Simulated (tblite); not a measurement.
# Saddle-point search, with input and output: C3H6O3

The run: saddle-point search of C3H6O3. Method and program: GFN2-xTB saddle search (eigenvector following) and harmonic vibrations, gas phase (tblite 0.8.0).

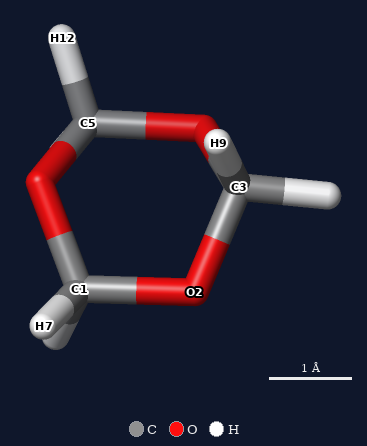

**Figure 1.** The input geometry (stick view, seen at a tilt; atoms are numbered from 1 in the order of the input). Bond lengths as drawn: C–H 1.09 to 1.11 Å and C–O 1.39 to 1.42 Å.

**Input file**
```
{"job": {"xc": "GFN2-xTB", "basis": "xTB", "kind": "saddle"}, "charge": 0, "multiplicity": 1}
C     -0.147018    -1.320235    -0.046639
O     -1.148787    -0.571931     0.618804
C     -1.070006     0.782344     0.276398
O      0.210198     1.294690     0.507116
C      1.184764     0.558683    -0.208253
O      0.635697    -0.529501    -0.885474
H     -0.618113    -2.077491    -0.685520
H      0.471376    -1.811268     0.726373
H     -1.359562     0.926697    -0.781405
H     -1.752425     1.319575     0.934996
H      1.950440     0.231539     0.517953
H      1.643436     1.196899    -0.974351
```

The first line tells a small driver script what to run in tblite; the rest is the geometry in Å.

Run on 1 CPU thread, shared host.

Run as:
```bash
OMP_NUM_THREADS=1 python <driver script> task.json out
```

**Output**
```
step      E/eV     max force
  0    -589.73128   0.0213
  1    -589.73164   0.0334
  2    -589.73170   0.0051
  3    -589.73169   0.0014
lowest wavenumbers (cm-1): -69.0 289.3 331.4 520.8 527.9 750.9
```

**Trajectory as extended XYZ (Å, eV, eV/Å), 4 frames, from step=0 to step=3**
```
12
Properties=species:S:1:pos:R:3:forces:R:3 step=0 energy=-589.73128
C    -0.1470   -1.3202   -0.0466    0.0070   0.0030   0.0020
O    -1.1488   -0.5719    0.6188   -0.0050  -0.0030  -0.0100
C    -1.0700    0.7823    0.2764   -0.0030  -0.0010   0.0040
O     0.2102    1.2947    0.5071   -0.0010  -0.0040  -0.0040
C     1.1848    0.5587   -0.2083   -0.0030  -0.0040  -0.0090
O     0.6357   -0.5295   -0.8855    0.0020  -0.0050  -0.0110
H    -0.6181   -2.0775   -0.6855    0.0000   0.0000   0.0090
H     0.4714   -1.8113    0.7264    0.0070   0.0100   0.0040
H    -1.3596    0.9267   -0.7814    0.0060   0.0140   0.0050
H    -1.7524    1.3196    0.9350   -0.0030  -0.0070   0.0070
H     1.9504    0.2315    0.5180   -0.0210  -0.0030   0.0020
H     1.6434    1.1969   -0.9744    0.0140   0.0000  -0.0010
12
Properties=species:S:1:pos:R:3:forces:R:3 step=1 energy=-589.73164
C    -0.1417   -1.3166   -0.0503   -0.0040  -0.0020   0.0020
O    -1.1272   -0.5679    0.6383    0.0130   0.0120  -0.0140
C    -1.0739    0.7825    0.2761    0.0050   0.0000   0.0040
O     0.2032    1.3195    0.4727    0.0010  -0.0260  -0.0210
C     1.1839    0.5582   -0.2101    0.0080   0.0150   0.0080
O     0.6323   -0.5228   -0.8946    0.0010   0.0000   0.0050
H    -0.6262   -2.0682   -0.6859    0.0010   0.0020   0.0030
H     0.4876   -1.8137    0.7103   -0.0040   0.0020  -0.0030
H    -1.3871    0.9107   -0.7773    0.0060  -0.0020   0.0130
H    -1.7506    1.3179    0.9424    0.0010   0.0000  -0.0010
H     1.9200    0.2156    0.5409   -0.0160   0.0090  -0.0150
H     1.6797    1.1848   -0.9627   -0.0130  -0.0110   0.0190
12
Properties=species:S:1:pos:R:3:forces:R:3 step=2 energy=-589.73170
C    -0.1414   -1.3166   -0.0504   -0.0010  -0.0010   0.0010
O    -1.1243   -0.5671    0.6405    0.0030   0.0010  -0.0020
C    -1.0737    0.7823    0.2762    0.0010   0.0000   0.0010
O     0.2027    1.3212    0.4693   -0.0010  -0.0030  -0.0040
C     1.1839    0.5586   -0.2098    0.0000   0.0010   0.0010
O     0.6335   -0.5231   -0.8941    0.0000   0.0000   0.0000
H    -0.6280   -2.0661   -0.6870    0.0000   0.0010   0.0010
H     0.4872   -1.8164    0.7087   -0.0010   0.0000   0.0000
H    -1.3886    0.9082   -0.7767    0.0010   0.0000   0.0020
H    -1.7500    1.3181    0.9425    0.0000   0.0000   0.0000
H     1.9179    0.2170    0.5425   -0.0010   0.0000   0.0000
H     1.6809    1.1840   -0.9616    0.0000   0.0000   0.0010
12
Properties=species:S:1:pos:R:3:forces:R:3 step=3 energy=-589.73169
C    -0.1418   -1.3168   -0.0502    0.0000   0.0000   0.0000
O    -1.1278   -0.5678    0.6367    0.0000   0.0000   0.0000
C    -1.0735    0.7825    0.2761    0.0000   0.0000   0.0000
O     0.2035    1.3179    0.4734    0.0000   0.0010  -0.0010
C     1.1838    0.5582   -0.2100    0.0000   0.0000   0.0010
O     0.6333   -0.5237   -0.8940    0.0000   0.0000  -0.0010
H    -0.6258   -2.0686   -0.6858    0.0000   0.0000   0.0000
H     0.4864   -1.8138    0.7111    0.0000   0.0000   0.0000
H    -1.3860    0.9118   -0.7770    0.0000   0.0000   0.0000
H    -1.7501    1.3179    0.9426    0.0000   0.0000   0.0000
H     1.9206    0.2172    0.5398    0.0000  -0.0010   0.0000
H     1.6775    1.1851   -0.9627    0.0010   0.0010   0.0000
```

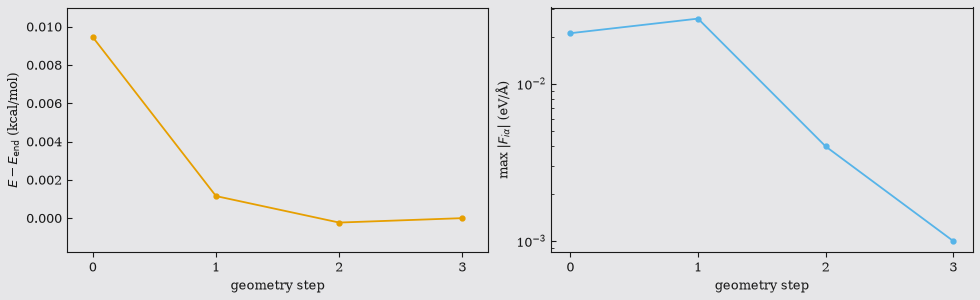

**Figure 2.** Progress of the saddle-point search, step by step (steps are counted from 0).

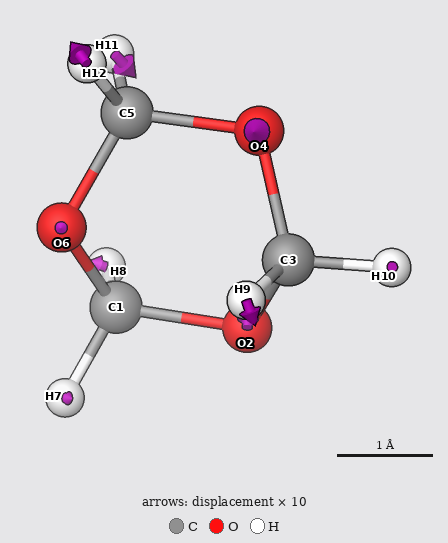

**Figure 3.** The starting structure with the displacements as pink arrows, magnified 10 times (ball-and-stick view, seen at a tilt). The two geometries are laid on each other by the best rigid fit. The atom that moves furthest after the best rigid fit is O4 (0.041 Å). By element the largest moves are O 0.041 Å, H 0.040 Å, C 0.007 Å. After 3 geometry steps the energy has fallen by 0.01 kcal/mol. The largest force component goes from 0.021 to 0.001 eV/Å. (Atoms are counted from 1 in the order of the input.)

**Results in brief**

| quantity | value |
| --- | --- |
| outcome | converged |
| total energy | −589.7317 eV |
| point group | Cs |
| wall time | 0.6 s |
| peak memory | 0.19 GiB |

Hardware: one thread of Arm Neoverse V2. The machine was shared with other jobs.
